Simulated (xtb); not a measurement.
# GFN2-xTB run of C3H5O− (SMILES C/C=C/[O-])

What is the vertical ionisation energy of C3H5O− at GFN2-xTB? 

The results are computed with xtb 6.7.1.

2 further runs of the same task are left out: 2 set aside as unsound or not needed.

**1. The system as given**

C3H5O− has 9 atoms, charge -1, and is taken as a singlet. As SMILES, `C/C=C/[O-]`. The coordinates come from a GFN2-xTB relaxation.

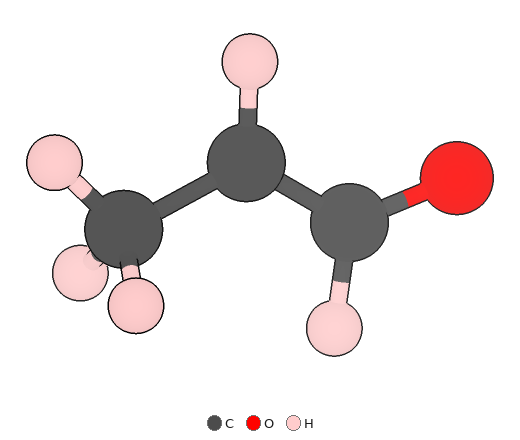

The structure, seen from a chosen angle (carbon dark grey, oxygen red, hydrogen pink).

**2. Energy and forces at GFN2-xTB**

Input file in.coord:

```
$coord angs
    -0.5566200     0.6271300    -0.7746800  C
     0.0964900    -0.5606200    -0.1216400  C
     0.6845300    -0.5111600     1.0995500  C
     1.2604800    -1.4260100     1.7538700  O
    -0.9505000     0.3581200    -1.7583400  H
    -1.3963100     1.0233900    -0.1850500  H
     0.1423400     1.4634800    -0.9211000  H
     0.0820500    -1.4921600    -0.6756200  H
     0.6375400     0.5178300     1.5830200  H
$end
```

Started as:

```bash
$ xtb in.coord --chrg -1 --uhf 0 --gfn 2 --grad --parallel 1 > in.out 2> xtb.err
```

Output:

```text
* xtb version 6.7.1
[...]
          :  # basis functions                  21          :
[...]
          :  # electrons                        24          :
[...]
          :  Hamiltonian                  GFN2-xTB          :
[...]
          :  net charge                         -1          :
          :  unpaired electrons                  0          :
[...]
   *** convergence criteria satisfied after 10 iterations ***
[...]
         ::                     SUMMARY                     ::
         :::::::::::::::::::::::::::::::::::::::::::::::::::::
         :: total energy             -13.188040224224 Eh    ::
         :: gradient norm              0.000894911582 Eh/a0 ::
         :: HOMO-LUMO gap              4.666170870281 eV    ::
         ::.................................................::
         :: SCC energy               -13.346461648782 Eh    ::
         :: -> isotropic ES            0.171278418293 Eh    ::
         :: -> anisotropic ES          0.011960166452 Eh    ::
         :: -> anisotropic XC          0.002368333447 Eh    ::
         :: -> dispersion             -0.004685164136 Eh    ::
         :: repulsion energy           0.158421424559 Eh    ::
         :: add. restraining           0.000000000000 Eh    ::
         :: total charge              -1.000000000000 e     ::
         :::::::::::::::::::::::::::::::::::::::::::::::::::::
[...]
        12        2.0000           -0.1020921              -2.7781 (HOMO)
        13                          0.0693865               1.8881 (LUMO)
[...]
     #   Z          covCN         q      C6AA      α(0)
     1   6 C        3.750    -0.058    21.679     6.640
     2   6 C        2.883    -0.187    32.899     9.403
     3   6 C        2.754     0.158    24.571     8.117
     4   8 O        0.856    -0.649    27.349     7.011
     5   1 H        0.924    -0.026     3.546     2.945
     6   1 H        0.923    -0.028     3.588     2.962
     7   1 H        0.923    -0.027     3.579     2.959
     8   1 H        0.925    -0.052     4.135     3.180
     9   1 H        0.915    -0.132     6.820     4.085
[...]
     #   Z sym  total        # sym  WBO       # sym  WBO       # sym  WBO
 ---------------------------------------------------------------------------
     1   6 C    3.982 --     2 C    1.013     5 H    0.991     7 H    0.980
                             6 H    0.979
     2   6 C    3.838 --     3 C    1.605     1 C    1.013     8 H    0.970
                             4 O    0.242
     3   6 C    3.971 --     2 C    1.605     4 O    1.427     9 H    0.911
     4   8 O    1.745 --     3 C    1.427     2 C    0.242
     5   1 H    0.999 --     1 C    0.991
     6   1 H    0.999 --     1 C    0.979
     7   1 H    0.999 --     1 C    0.980
     8   1 H    0.997 --     2 C    0.970
     9   1 H    0.983 --     3 C    0.911
 ---------------------------------------------------------------------------
[...]
molecular dipole:
                 x           y           z       tot (Debye)
 q only:       -1.369       1.596      -1.880
   full:       -1.560       1.924      -2.081       8.223
molecular quadrupole (traceless):
[...]
          | TOTAL ENERGY              -13.188040224224 Eh   |
          | GRADIENT NORM               0.000894911582 Eh/α |
          | HOMO-LUMO GAP               4.666170870281 eV   |
           -------------------------------------------------
[...]
```

Standard error:

```text
normal termination of xtb
```

It took 0.043 s on 1 thread of Intel Xeon Platinum 8259CL at 2.50GHz (Skylake/Cascade Lake), shared host.

**3. Doublet neutral C3H5O, same level**

Input file mol.xyz:

```xyz
9
C3H5O
C     -0.55662000     0.62713000    -0.77468000
C      0.09649000    -0.56062000    -0.12164000
C      0.68453000    -0.51116000     1.09955000
O      1.26048000    -1.42601000     1.75387000
H     -0.95050000     0.35812000    -1.75834000
H     -1.39631000     1.02339000    -0.18505000
H      0.14234000     1.46348000    -0.92110000
H      0.08205000    -1.49216000    -0.67562000
H      0.63754000     0.51783000     1.58302000
```

Started as:

```bash
$ xtb mol.xyz --json --gfn 2 --grad -u 1 | tee mol.out
```

Output, cut to the lines that bear on the results:

```text
* xtb version 6.7.1
[...]
          :  # basis functions                  21          :
[...]
          :  # electrons                        23          :
[...]
          :  Hamiltonian                  GFN2-xTB          :
[...]
          :  net charge                          0          :
          :  unpaired electrons                  1          :
[...]
   *** convergence criteria satisfied after 12 iterations ***
[...]
         ::                     SUMMARY                     ::
         :::::::::::::::::::::::::::::::::::::::::::::::::::::
         :: total energy             -12.943111172614 Eh    ::
         :: gradient norm              0.095025608038 Eh/a0 ::
         :: HOMO-LUMO gap              4.838250232467 eV    ::
         ::.................................................::
         :: SCC energy               -13.101532597172 Eh    ::
         :: -> isotropic ES            0.027707819562 Eh    ::
         :: -> anisotropic ES          0.001241273193 Eh    ::
         :: -> anisotropic XC          0.005836675167 Eh    ::
         :: -> dispersion             -0.003451356476 Eh    ::
         :: repulsion energy           0.158421424559 Eh    ::
         :: add. restraining           0.000000000000 Eh    ::
         :: total charge              -0.000000000000 e     ::
         :::::::::::::::::::::::::::::::::::::::::::::::::::::
[...]
        12        1.0011           -0.3851560             -10.4806 (HOMO)
        13                         -0.2073536              -5.6424 (LUMO)
[...]
molecular dipole:
                 x           y           z       tot (Debye)
 q only:       -0.806       0.912      -1.117
   full:       -0.910       1.067      -1.241       4.760
molecular quadrupole (traceless):
[...]
          | TOTAL ENERGY              -12.943111172614 Eh   |
          | GRADIENT NORM               0.095025608038 Eh/α |
          | HOMO-LUMO GAP               4.838250232467 eV   |
           -------------------------------------------------
[...]
```

Standard error:

```text
normal termination of xtb
```

It took 0.042 s on 1 thread of Intel Xeon Platinum 8259CL at 2.50GHz (Skylake/Cascade Lake), shared host.

**4. Outcome**

At GFN2-xTB:

| quantity | value |
| --- | --- |
| singlet C3H5O−: total energy | -13.18804 Eh |
| singlet C3H5O−: HOMO energy | -2.78 eV |
| singlet C3H5O−: LUMO energy | 1.89 eV |
| singlet C3H5O−: HOMO–LUMO gap | 4.67 eV |
| singlet C3H5O−: dispersion energy | -12.30 kJ/mol |
| singlet C3H5O−: largest force on an atom | 0.028 eV/Å |
| singlet C3H5O−: mean polarisability (D4 model) | 47.3 bohr³ |
| doublet neutral C3H5O: total energy | -12.94311 Eh |
| doublet neutral C3H5O: dipole moment | 4.76 D |
| doublet neutral C3H5O: HOMO energy (partly filled) | -10.48 eV |
| doublet neutral C3H5O: LUMO energy | -5.64 eV |
| doublet neutral C3H5O: dispersion energy | -9.06 kJ/mol |
| doublet neutral C3H5O: largest force on an atom | 3.588 eV/Å |
| doublet neutral C3H5O: mean polarisability (D4 model) | 41.3 bohr³ |
| vertical detachment energy (to the doublet neutral) | 6.665 eV |

What this shows: The vertical ionisation energy comes to 6.66 eV (643 kJ/mol). xTB total energies overstate such differences by several eV unless an empirical shift is taken off; none is applied here. Mulliken charges (singlet C3H5O−) run from -0.65 on O4 to +0.16 on C3. Mulliken charges (doublet neutral C3H5O) run from -0.36 on O4 to +0.18 on C3.
